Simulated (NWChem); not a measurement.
Single-point calculation, with input and output: C2H8Si2

System: C2H8Si2, SMILES C1[SiH2]C[SiH2]1.
Method: CCSD/3-21G, RHF (NWChem 7.3.0).

The geometry comes from this level: PBE0-D4/def2-TZVP.

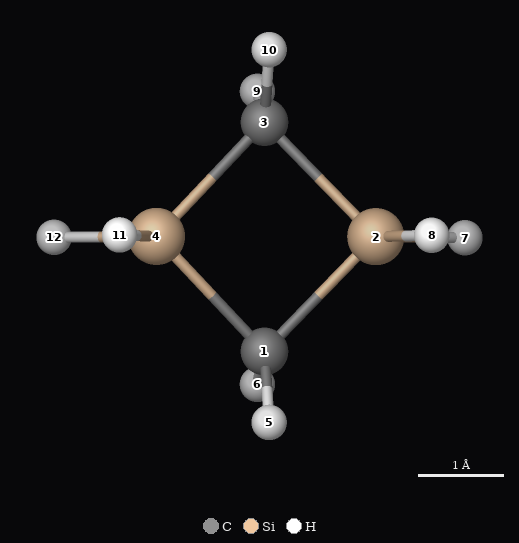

*The structure as given in the input (ball-and-stick view, seen at a tilt; atoms are numbered from 1 in the order of the input).*

**Summary**

| quantity | value |
| --- | --- |
| outcome | converged |
| total energy | −655.079677 hartree |
| SCF energy | −654.743420 hartree |
| MP2 energy | −655.030356 hartree |
| correlation energy | −0.336257 hartree |
| basis functions | 60 |
| HOMO of the SCF reference | −10.46 eV |
| LUMO of the SCF reference | 3.74 eV |
| hardware | 1 thread of Intel Xeon @ 2.50GHz (Skylake/Cascade Lake), 16 GiB of memory available, shared host |
| wall time | 43 s |
| peak memory | 0.14 GiB |

**Input**
```python
from ase import Atoms
from ase.calculators.nwchem import NWChem

atoms = Atoms(['C', 'Si', 'C', 'Si', 'H', 'H', 'H', 'H', 'H', 'H', 'H', 'H'], positions=[
    [-0.418400, 0.251800, -1.264700],
    [1.244300, 0.183900, -0.362600],
    [0.380900, -0.003300, 1.311500],
    [-1.190600, -0.402400, 0.334800],
    [-0.539400, -0.330400, -2.176700],
    [-0.723800, 1.282900, -1.464100],
    [2.125500, 1.374800, -0.518000],
    [2.021600, -1.032900, -0.724300],
    [0.297800, 0.956800, 1.828500],
    [0.760300, -0.745200, 2.012300],
    [-1.444800, -1.867500, 0.268600],
    [-2.436600, 0.276300, 0.788600],
])

calc = NWChem(
    label='sp',
    theory='ccsd',
    memory='2200 mb',
    basis='3-21G',
    basispar='spherical bse',
    scf={'nopen': '0', 'rhf': None, 'thresh': '1e-08', 'maxiter': '80'},
    ccsd={'freeze': 'core 12', 'maxiter': '60'},
    task='energy',
)
atoms.calc = calc

e = atoms.get_potential_energy()
print(f"E = {e:.6f} eV")
```

**File sp.nwi**
```
title "sp"

permanent_dir sp

scratch_dir sp

start sp

geometry units angstrom nocenter noautosym noautoz
  C  -4.1839999999999999e-01 2.5180000000000002e-01 -1.2646999999999999e+00
  Si 1.2443000000000000e+00 1.8390000000000001e-01 -3.6259999999999998e-01
  C  3.8090000000000002e-01 -3.3000000000000000e-03 1.3115000000000001e+00
  Si -1.1906000000000001e+00 -4.0239999999999998e-01 3.3479999999999999e-01
  H  -5.3939999999999999e-01 -3.3040000000000003e-01 -2.1766999999999999e+00
  H  -7.2380000000000000e-01 1.2828999999999999e+00 -1.4641000000000000e+00
  H  2.1255000000000002e+00 1.3748000000000000e+00 -5.1800000000000002e-01
  H  2.0215999999999998e+00 -1.0328999999999999e+00 -7.2430000000000005e-01
  H  2.9780000000000001e-01 9.5679999999999998e-01 1.8285000000000000e+00
  H  7.6029999999999998e-01 -7.4519999999999997e-01 2.0123000000000002e+00
  H  -1.4448000000000001e+00 -1.8674999999999999e+00 2.6860000000000001e-01
  H  -2.4365999999999999e+00 2.7629999999999999e-01 7.8859999999999997e-01
end

memory 2200 mb

basis spherical bse noprint
   * library 3-21G
end

scf
  nopen 0
  rhf
  thresh 1e-08
  maxiter 80
end
ccsd
  freeze core 12
  maxiter 60
end

task ccsd energy
```

Launched with:
```bash
export ASE_NWCHEM_COMMAND="nwchem PREFIX.nwi > PREFIX.nwo"
python run.py
```

**Output**
```
E = -17825.625974 eV
```

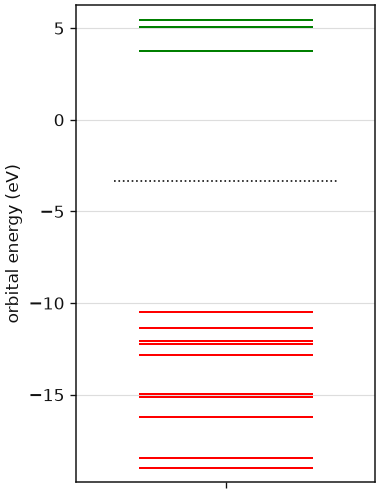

*Orbital energies near the frontier (SCF reference); the dotted line parts filled from empty levels, and levels within 0.02 eV of each other stand side by side.*

Highest filled −10.46 eV, lowest empty 3.74 eV, 14.20 eV apart.
